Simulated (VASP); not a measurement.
# A VASP study of ZnSb (r2SCAN): structure first, properties next, part 2 of 6

What structure and properties does r2SCAN give ZnSb, and how near are they to the measured ones? Left out of this account: 1 further run (phonons: its modes failed a check). The start is a cell from a database of measured crystal structures.

VASP 6.6.1; r2SCAN; plane waves and PAW (Zn, Sb).

So far: The starting structure; Full relaxation (r2SCAN).

## 2. Full relaxation (r2SCAN) (continued)

Relaxation path (22 of 24):

```
step  energy less that of the first step (eV)  largest force (eV/Å)  pressure (GPa)  volume (Å³)
   1                                   0.0000                0.2558           -0.05       390.60
   2                                  -0.0294                0.1801           -0.05       390.20
   3                                  -0.0425                0.1245           -0.01       389.79
   4                                  -0.0435                0.1118            0.03       389.65
   5                                  -0.0584                0.0965            0.00       389.71
   6                                  -0.0619                0.1046           -0.01       389.73
   8                                  -0.0725                0.0554            0.04       389.68
   9                                  -0.0794                0.0490            0.08       389.60
  10                                  -0.0797                0.0676            0.10       389.58
  11                                  -0.0814                0.0366           -0.19       391.22
  12                                  -0.0819                0.0375           -0.10       390.67
  13                                  -0.0841                0.0360            0.08       389.45
  14                                  -0.0842                0.0367            0.11       389.28
  15                                  -0.0858                0.0426            0.04       389.66
  16                                  -0.0881                0.0645           -0.14       390.79
  17                                  -0.0889                0.0618           -0.10       390.72
  19                                  -0.0895                0.0528           -0.06       390.46
  20                                  -0.0897                0.0556           -0.07       390.54
  21                                  -0.0903                0.0439           -0.04       390.35
  22                                  -0.0913                0.0142            0.09       389.77
  23                                  -0.0914                0.0115            0.04       390.08
  24                                  -0.0914                0.0090           -0.01       390.44
```

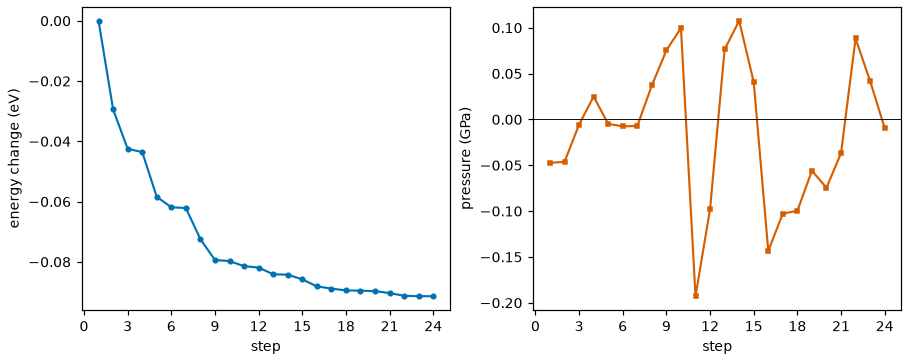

Energy and pressure along the relaxation.

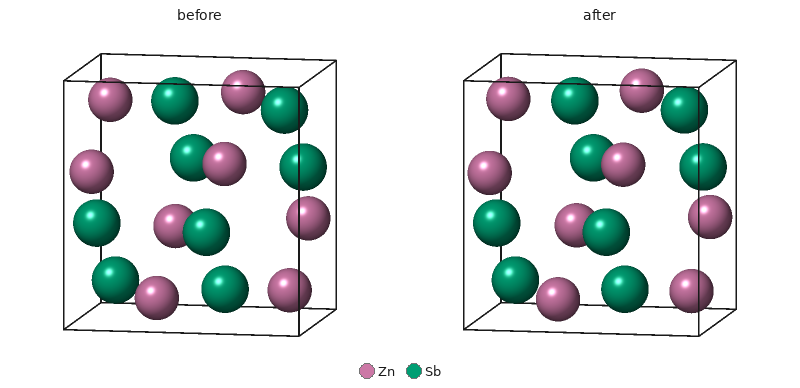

Before and after, at one scale.

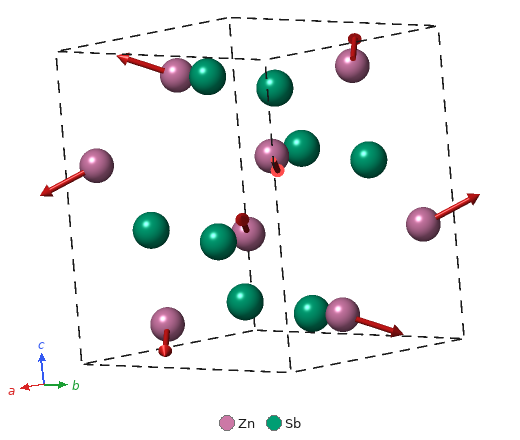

Displacements in the relaxation, exaggerated, measured against the changing cell; the longest in the cell stands for 0.09 Å.

```
conventional cell, symmetrised  before  after  change
                         a (Å)   6.218  6.217  -0.0 %
                         b (Å)   7.741  7.737  -0.1 %
                         c (Å)   8.115  8.118  +0.0 %
              volume (Å³/atom)   24.41  24.40  -0.0 %
```

The atoms that moved most (Å, as changes of fractional coordinates times the final cell):

```
atom      dx      dy      dz  length
 Zn4  -0.060  -0.052  -0.034   0.087
 Zn7  -0.060  -0.052   0.034   0.087
 Zn5  -0.060   0.052  -0.034   0.087
 Zn6   0.060  -0.052  -0.034   0.087
 Zn2  -0.060   0.052   0.034   0.087
 Zn3   0.060   0.052  -0.034   0.087
 Zn1   0.060  -0.052   0.034   0.087
 Zn8   0.060   0.052   0.034   0.087
```

Final coordinates:

```xyz
16
Lattice="6.2166 0.0000 0.0000 0.0000 7.7367 0.0000 0.0000 0.0000 8.1179" Properties=species:S:1:pos:R:3 pbc="T T T"
Zn    2.8820    0.8101    7.0748
Zn    0.2263    6.9266    3.0159
Zn    5.9903    3.0582    1.0431
Zn    3.3346    4.6785    5.1020
Zn    3.3346    6.9266    1.0431
Zn    5.9903    0.8101    5.1020
Zn    0.2263    4.6785    7.0748
Zn    2.8820    3.0582    3.0159
Sb    0.8847    0.6487    0.8787
Sb    2.2236    7.0880    4.9376
Sb    3.9930    3.2197    7.2392
Sb    5.3319    4.5170    3.1802
Sb    5.3319    7.0880    7.2392
Sb    3.9930    0.6487    3.1802
Sb    2.2236    4.5170    0.8787
Sb    0.8847    3.2197    4.9376
```

This step gave:

* electrons: 136
* bands: 84
* irreducible k points: 12
* symmetry operations: 8
* free energy (TOTEN): -277.8282 eV
* Fermi energy: 5.044 eV
* pressure: -0.009241 GPa
* metallic: no
* valence top at k: 0.5, 0, 0
* conduction bottom at k: 0, 0, 0.3333
* least direct gap at k: 0.5, 0, 0
* SCF cycles over all ionic steps: 199
* gap on the k-mesh: 0.4696 eV
* least direct gap on the k-mesh: 0.6999 eV

It ends with a largest force of 0.009 eV/Å and a pressure of -0.01 GPa. The volume lies -0.0 % from that of the database's start, which holds the thermal and zero-point expansion of its experiment.

## 3. Single point with fields (r2SCAN)

A single point on the relaxed cell gives a clean self-consistent state, with density, ELF and potential written out.

The input, INCAR:

```
SYSTEM = ZnSb
PREC = Accurate
ENCUT = 400
EDIFF = 1E-06
NELM = 100
ISMEAR = 0
SIGMA = 0.05
LREAL = .FALSE.
ALGO = Normal
METAGGA = R2SCAN
LASPH = .TRUE.
NBANDS = 84
LORBIT = 11
LWAVE = .FALSE.
LCHARG = .TRUE.
NCORE = 2
ISIF = 2
LELF = .TRUE.
LVHAR = .TRUE.
```

The input, POSCAR:

```
ZnSb
1.0
    6.2166224712      0.0000000000      0.0000000000
    0.0000000000      7.7367011607      0.0000000000
    0.0000000000      0.0000000000      8.1178643578
Zn Sb
8 8
Direct
    0.4635922419      0.1047146190      0.8715094253
    0.0364077581      0.8952853810      0.3715094253
    0.9635922419      0.3952853810      0.1284905747
    0.5364077581      0.6047146190      0.6284905747
    0.5364077581      0.8952853810      0.1284905747
    0.9635922419      0.1047146190      0.6284905747
    0.0364077581      0.6047146190      0.8715094253
    0.4635922419      0.3952853810      0.3715094253
    0.1423131241      0.0838419336      0.1082418470
    0.3576868759      0.9161580664      0.6082418470
    0.6423131241      0.4161580664      0.8917581530
    0.8576868759      0.5838419336      0.3917581530
    0.8576868759      0.9161580664      0.8917581530
    0.6423131241      0.0838419336      0.3917581530
    0.3576868759      0.5838419336      0.1082418470
    0.1423131241      0.4161580664      0.6082418470
```

The input, KPOINTS:

```
Automatic mesh
0
Gamma
4 3 3
0 0 0
```

PAW data sets: Zn and Sb (PBE family, release 64).

The run is started by

```sh
$ mpirun -np 8 vasp_std
```

What it wrote:

```text
[banner, memory and clock lines left out]
running    8 mpi-ranks, on    1 nodes
 distrk:  each k-point on    8 cores,    1 groups
 distr:  one band on    2 cores,    4 groups

 POSCAR found type information on POSCAR ZnSb
 POSCAR found :  2 types and      16 ions
 [... a notice as in an earlier step ...]

 LDA part: xc-table for (None), standard interpolation
 POSCAR, INCAR and KPOINTS ok, starting setup
 FFT: planning ... GRIDC
 FFT: planning ... GRID_SOFT
 FFT: planning ... GRID
 WAVECAR not read
 entering main loop
       N       E                     dE             d eps       ncg     rms          rms(c)
DAV:   1     0.647923815117E+03    0.64792E+03   -0.50700E+04  2016   0.150E+03
DAV:   2    -0.191704920646E+03   -0.83963E+03   -0.81371E+03  2024   0.372E+02
DAV:   3    -0.290879831397E+03   -0.99175E+02   -0.96440E+02  2188   0.131E+02
DAV:   4    -0.294946805389E+03   -0.40670E+01   -0.40284E+01  2288   0.261E+01
DAV:   5    -0.294999940958E+03   -0.53136E-01   -0.53052E-01  2296   0.270E+00    0.962E+00
DAV:   6    -0.277870732906E+03    0.17129E+02   -0.11683E+01  2404   0.338E+01    0.931E+00
DAV:   7    -0.277736710371E+03    0.13402E+00   -0.12890E+00  2288   0.850E+00    0.595E+00
DAV:   8    -0.277840803643E+03   -0.10409E+00   -0.59785E-01  2272   0.550E+00    0.133E+00
DAV:   9    -0.277827275389E+03    0.13528E-01   -0.14224E-01  2312   0.383E+00    0.345E-01
DAV:  10    -0.277828508095E+03   -0.12327E-02   -0.11819E-02  2152   0.516E-01    0.203E-01
DAV:  11    -0.277828046054E+03    0.46204E-03   -0.36709E-03  2552   0.463E-01    0.383E-02
DAV:  12    -0.277828101879E+03   -0.55825E-04   -0.61624E-04  2308   0.187E-01    0.476E-02
DAV:  13    -0.277827963456E+03    0.13842E-03   -0.13724E-04  2308   0.122E-01    0.224E-02
DAV:  14    -0.277827942458E+03    0.20998E-04   -0.50414E-05  2256   0.443E-02    0.977E-03
DAV:  15    -0.277827950866E+03   -0.84078E-05   -0.10243E-05  2184   0.305E-02    0.360E-03
DAV:  16    -0.277827955422E+03   -0.45561E-05   -0.59334E-07  1136   0.267E-03    0.137E-03
DAV:  17    -0.277827953053E+03    0.23686E-05   -0.18190E-07  1120   0.282E-03    0.881E-04
DAV:  18    -0.277827954338E+03   -0.12843E-05   -0.13061E-07  1112   0.365E-03    0.224E-04
DAV:  19    -0.277827954719E+03   -0.38097E-06   -0.35353E-08  1108   0.612E-04
   1 F= -.27782795E+03 E0= -.27782795E+03  d E =-.173887E-10
```

It took 2.7 min on 8 MPI ranks of Intel Xeon Platinum 8375C at 2.90GHz (Ice Lake), shared host; peak memory 1.6 GiB.

From OUTCAR (step 3):

```text
  LATTYP: Found a simple orthorhombic cell.
 ALAT       =     6.2166224712
 B/A-ratio  =     1.2445184176
 C/A-ratio  =     1.3058319683

 Found     12 irreducible k-points:

   ENCUT  =  400.0 eV  29.40 Ry    5.42 a.u.  10.14 12.62 13.24*2*pi/ulx,y,z

   NELECT =     136.0000    total number of electrons

 E-fermi :   5.0443

 k-point     4 :       0.0000    0.3333    0.0000
  band No.  band energies     occupation
    ...
     64       2.9240      2.00000
     65       3.2444      2.00000
     66       3.4232      2.00000
     67       3.7769      2.00000
     68       3.8367      2.00000
     69       5.5097      0.00000
     70       6.0935      0.00000
     71       6.3628      0.00000
     72       6.6187      0.00000
     73       6.9720      0.00000
    ...

  Total       -0.0175030     -0.0243405     -0.0112341     -0.0000000      0.0000000      0.0000000
  in kB       -0.0718244     -0.0998821     -0.0460995     -0.0000000      0.0000000      0.0000000
  external PRESSURE =      -0.0726020 kB  Pullay stress =       0.0000000 kB

  energy-cutoff  :      400.00
  volume of cell :      390.44
      direct lattice vectors                 reciprocal lattice vectors
     6.216622471  0.000000000  0.000000000     0.160859052  0.000000000  0.000000000
     0.000000000  7.736701161  0.000000000     0.000000000  0.129254055  0.000000000
     0.000000000  0.000000000  8.117864358     0.000000000  0.000000000  0.123185108

 POSITION                                       TOTAL-FORCE (eV/Angst)
 -----------------------------------------------------------------------------------
      2.88198      0.81015      7.07480         0.005074     -0.006899     -0.002863
      0.22633      6.92656      3.01586        -0.005074      0.006899     -0.002863
      5.99029      3.05820      1.04307         0.005074      0.006899      0.002863
      3.33464      4.67850      5.10200        -0.005074     -0.006899      0.002863
      3.33464      6.92656      1.04307        -0.005074      0.006899      0.002863
      5.99029      0.81015      5.10200         0.005074     -0.006899      0.002863
      0.22633      4.67850      7.07480        -0.005074     -0.006899     -0.002863
      2.88198      3.05820      3.01586         0.005074      0.006899     -0.002863
      0.88471      0.64866      0.87869         0.000894     -0.001227     -0.000650
      2.22360      7.08804      4.93762        -0.000894      0.001227     -0.000650
      3.99302      3.21969      7.23917         0.000894      0.001227      0.000650
      5.33192      4.51701      3.18024        -0.000894     -0.001227      0.000650
      5.33192      7.08804      7.23917        -0.000894      0.001227      0.000650
      3.99302      0.64866      3.18024         0.000894     -0.001227      0.000650
      2.22360      4.51701      0.87869        -0.000894     -0.001227     -0.000650
      0.88471      3.21969      4.93762         0.000894      0.001227     -0.000650
 -----------------------------------------------------------------------------------
    total drift:                               -0.000000      0.000000      0.000000

  FREE ENERGIE OF THE ION-ELECTRON SYSTEM (eV)
  ---------------------------------------------------
  free  energy   TOTEN  =      -277.8279547186 eV

  energy  without entropy=     -277.8279547186  energy(sigma->0) =     -277.82795472

[... 11 parts as in an earlier step ...]

[... 2 further parts left out ...]
```

Numbers from this step:

```
electronic steps    : 19
free energy (TOTEN) : -277.8280 eV
pressure            : -0.007260 GPa
```

Valence electrons inside each PAW sphere by angular momentum. Sphere charges, by row:

```
atom  s (e)  p (e)  d (e)  tot (e)
 Zn1  0.586  0.406   9.75    10.74
 Zn2  0.586  0.406   9.75    10.74
 Zn3  0.586  0.406   9.75    10.74
 Zn4  0.586  0.406   9.75    10.74
 Zn5  0.586  0.406   9.75    10.74
 Zn6  0.586  0.406   9.75    10.74
 Zn7  0.586  0.406   9.75    10.74
 Zn8  0.586  0.406   9.75    10.74
 Sb9  1.121  1.308  0.031     2.46
Sb10  1.121  1.308  0.031     2.46
Sb11  1.121  1.308  0.031     2.46
Sb12  1.121  1.308  0.031     2.46
Sb13  1.121  1.308  0.031     2.46
Sb14  1.121  1.308  0.031     2.46
Sb15  1.121  1.308  0.031     2.46
Sb16  1.121  1.308  0.031     2.46
```

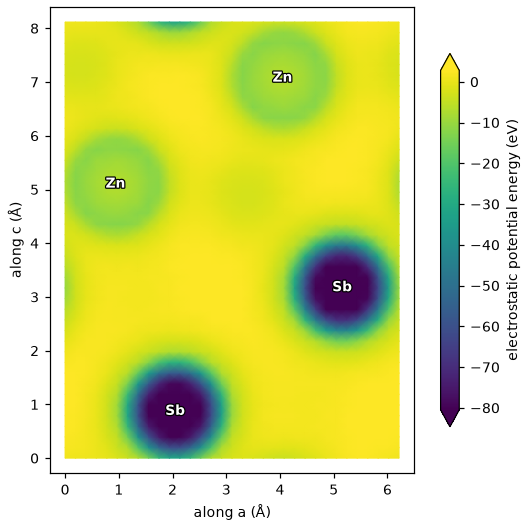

Electrostatic potential energy in the ac plane at fractional y = 0.084, with atoms of Zn and Sb within 0.2 Å of it. With pseudopotentials it is smooth inside the atoms' cores, unlike the true potential. The map starts off the cell's origin, so that atoms lie inside it.

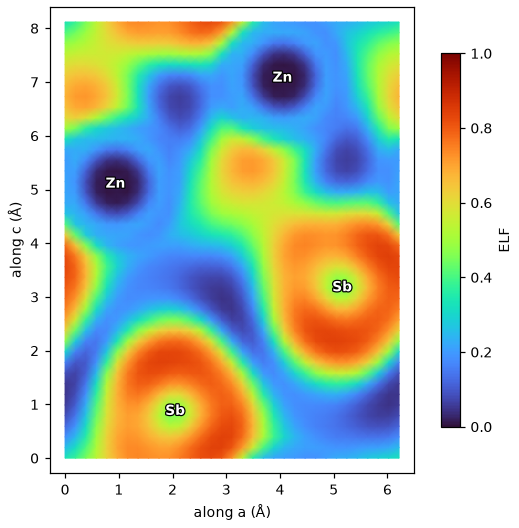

ELF in the ac plane at fractional y = 0.084, with atoms of Zn and Sb within 0.2 Å of it. It is the smooth field of the valence electrons, not physical close to the nuclei. The map starts off the cell's origin, so that atoms lie inside it.

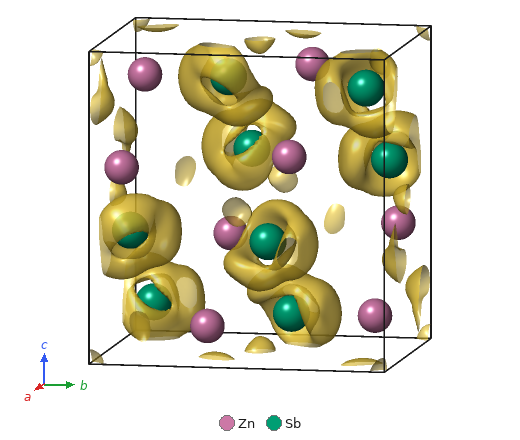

Surface of ELF = 0.8.

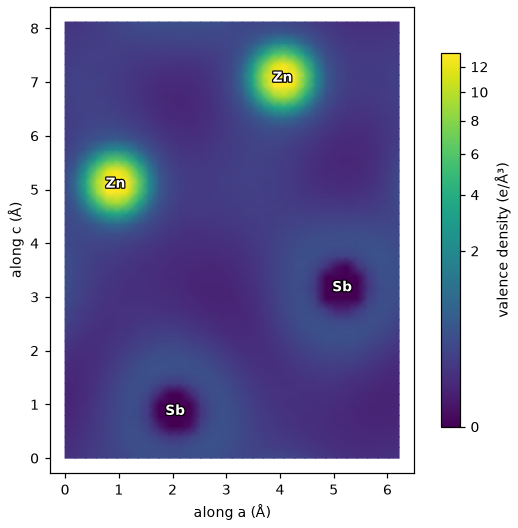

Valence density in the ac plane at fractional y = 0.084, with atoms of Zn and Sb within 0.2 Å of it. It is the smooth field of the valence electrons, not physical close to the nuclei. The map starts off the cell's origin, so that atoms lie inside it. The colour scale is stretched toward low values.

In this run the pressure is -0.01 GPa, small enough to go on.

(Part 2 of 6 ends here.)

[Lines on the potential files, build, host, timing and source positions are cut from VASP's logs without a mark.]

[Logs are printed without paths, hosts, clocks, repeated set-up lines and the standing remarks that a program may print on its own settings, such as how far it seeks lower states.]

[Hosts, paths, dates, database ids (printed as entryN), source tags and the programs' standing remarks are cut or masked in the printed files.]

[A measured line is paired with the nearest computed mode of its activity, which favours agreement.]

[In band tables of VASP the shares of atoms and orbitals are scaled to a sum of 1 inside the atoms' spheres.]
